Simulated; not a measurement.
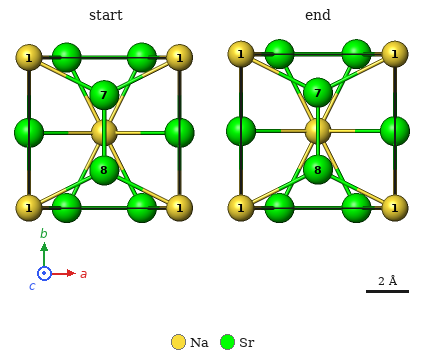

The structure of a crystal of NaSr$_{3}$ (built on the A15_223 type) before (left) and after (right) a relaxation, at one scale.

A ball-and-stick model of the cell of the calculation, seen along the c axis.

Case: A15 type (Pm-3n, No. 223).

Level of theory: DFT PBE, scalar-relativistic, plane waves, PAW.

Input file:
```yaml
crystal:
  lattice:
    - [7.2782953626, 0.0, 0.0]
    - [0.0, 7.2782953626, 0.0]
    - [0.0, 0.0, 7.2782953626]
  atoms:
    - { symbol: Na, position: [0.0, 0.0, 0.0] }
    - { symbol: Na, position: [0.5, 0.5, 0.5] }
    - { symbol: Sr, position: [0.0, 0.5, 0.25] }
    - { symbol: Sr, position: [0.0, 0.5, 0.75] }
    - { symbol: Sr, position: [0.25, 0.0, 0.5] }
    - { symbol: Sr, position: [0.75, 0.0, 0.5] }
    - { symbol: Sr, position: [0.5, 0.75, 0.0] }
    - { symbol: Sr, position: [0.5, 0.25, 0.0] }
basis:
  ecutwfc: 420
kpoints:
  mp_grid: { grid: [6, 6, 6] }
hamiltonian:
  xc: pbe
scf:
  occupations: { method: gaussian, width: 0.1 }
output:
  forces: true
  stress: true
  eigenvalues: true
relax:
  adjacent_minimum: "off"
  f_tol: 0.01
  max_steps: 80
  cell: { stress_tol: 0.05 }
```

Command:
```bash
dft run input.yaml --threads 1 --pin off --max-ram 2560MiB --backend cpu --events-out ev --progress --plain --runs-dir out
```

Summarise the run.

Answer. The atoms keep their places relative to the cell (all moves are under 0.005 Å). Cell: a = b = c 7.278 → 7.444 Å (+2.3 %). Volume +7.0 %. Near-neighbour distances that change, for instance: Na1–Sr3 4.069 → 4.161 Å, Sr3–Sr4 3.639 → 3.722 Å. The space group stays Pm-3n (No. 223). After 2 accepted moves (3 points after the start) the energy has fallen by 8.5 meV per atom. All forces vanish by symmetry, so only the cell relaxes. The pressure goes from 0.82 to 0.04 GPa. The SCF was repeated once at an unchanged geometry on a basis and grid sized afresh for the cell, which shifted the energy by less than 0.05 meV per atom at most.

The PBE cell relaxation behind this (8 atoms in its input) needed 46 s of wall time on one thread of Intel Xeon 6975P-C (Granite Rapids), with a peak memory of 0.7 GiB. The host was shared, and the program was a development build.
